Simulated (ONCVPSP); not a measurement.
**Pseudopotential generation for Pb**

System: lead (Pb, Z = 82), core [Kr] 4d10 4f14, reference valence 5s2 5p6 5d10 6s2 6p1.5 (an ion of charge +0.5), valence charge 22.
Method: ONCV potential, Wu-Cohen, scalar-relativistic, made with ONCVPSP 4.0.1.

Input file:
```
# ATOM AND REFERENCE CONFIGURATION
# atsym  z   nc   nv     iexc    psfile
  Pb 82.00   10    5  -118130      upf
#
#   n    l    f
    1    0    2.00
    2    0    2.00
    2    1    6.00
    3    0    2.00
    3    1    6.00
    3    2   10.00
    4    0    2.00
    4    1    6.00
    4    2   10.00
    4    3   14.00
    5    0    2.00
    5    1    6.00
    5    2   10.00
    6    0    2.00
    6    1    1.50
#
# PSEUDOPOTENTIAL AND OPTIMIZATION
# lmax
    3
#
#   l,   rc,      ep,       ncon, nbas, qcut
    0    1.25    0.00    5    8   10.50
    1    1.75    0.00    3    6    9.80
    2    1.65    0.00    3    8    8.70
    3    1.40    0.19    4    8    9.30
#
# LOCAL POTENTIAL
# lloc, lpopt,  rc(5),   dvloc0
    4    5    0.85    0.00
#
# VANDERBILT-KLEINMAN-BYLANDER PROJECTORs
# l, nproj, debl
    0    2    0.90
    1    2    1.60
    2    2    0.50
    3    2    0.50
#
# MODEL CORE CHARGE
# icmod, fcfact, rcfact
    1    0.25    0.00
#
# LOG DERIVATIVE ANALYSIS
# epsh1, epsh2, depsh
   -7.00    5.00    0.04
#
# OUTPUT GRID
# rlmax, drl
    6.00    0.01
#
# TEST CONFIGURATIONS
# ncnf
    4
# nvcnf
#   n    l    f
    5
    5    0    2.00
    5    1    6.00
    5    2   10.00
    6    0    2.00
    6    1    2.00
#
    5
    5    0    2.00
    5    1    6.00
    5    2   10.00
    6    0    2.00
    6    1    1.00
#
    5
    5    0    2.00
    5    1    6.00
    5    2   10.00
    6    0    2.00
    6    1    0.00
#
    5
    5    0    2.00
    5    1    5.00
    5    2   10.00
    6    0    2.00
    6    1    2.00
#
```

Run as:
```bash
oncvpsp.x < Pb.dat > Pb.out
```

Output (extracts):
```
ONCVPSP  (Optimized Norm-Conservinng Vanderbilt PSeudopotential)
scalar-relativistic version 4.0.1

#   n    l    f        energy (Ha)
    1    0    2.00    -3.2389047E+03
    2    0    2.00    -5.7941076E+02
    2    1    6.00    -4.9697901E+02
    3    0    2.00    -1.3918545E+02
    3    1    6.00    -1.1555513E+02
    3    2   10.00    -9.1462764E+01
    4    0    2.00    -3.1609090E+01
    4    1    6.00    -2.3866195E+01
    4    2   10.00    -1.4908854E+01
    4    3   14.00    -5.0193946E+00
    5    0    2.00    -5.4332393E+00
    5    1    6.00    -3.2878404E+00
    5    2   10.00    -9.1086732E-01
    6    0    2.00    -5.7180874E-01
    6    1    1.50    -2.4066925E-01

Reference configufation results
  iterations    23
  all-electron total energy (Ha)   -2.08804773D+04

Begin loop to  construct optimized pseudo wave functions
and semi-local pseudopoentials for all angular momenta

Calculating optimized projector #   1

 for l=   0

    Fraction of norm inside rc  0.917805
    Optimizing pswf for qcut=  10.50 a_B^-1,  ecut=  55.07 Ha
    Residual kinetic energy error=  5.89D-05 Ha
 ERROR pspot:  first pseudo wave function has node,          program will stop
 ERROR pspot: try changing psp parameters for this l
```

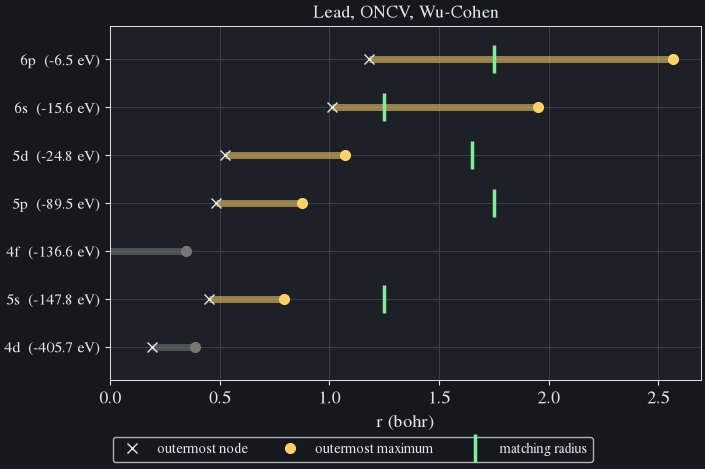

Outer shells of the all-electron reference atom: each bar runs from the outermost node (or the nucleus) to the outermost maximum of u(r); the tick is the radius chosen for the pseudo-wave. Shells without a tick have no pseudo-wave of their own. Levels, nodes and maxima are from ld1.x, scalar-relativistic.

- Radii against the shells: 5s: 1.25 bohr, outside the maximum; 5p: 1.75 bohr, outside the maximum; 5d: 1.65 bohr, outside the maximum; 6s: 1.25 bohr, between node and maximum; 6p: 1.75 bohr, between node and maximum.

Outcome:

| quantity | value |
| --- | --- |
| outcome | ended with an error |
| hardware | 1 CPU thread, shared host |

Diagnosis:

The generator stopped with the message “ERROR pspot: first pseudo wave function has node, program will stop”. In words: the optimised pseudo-wave of the first projector has a node, so the radial equation cannot be inverted for a potential. It was at work on the s channel when it stopped.

The ONCVPSP run behind this lasted 0.15 s of wall time on one thread (processor not recorded).
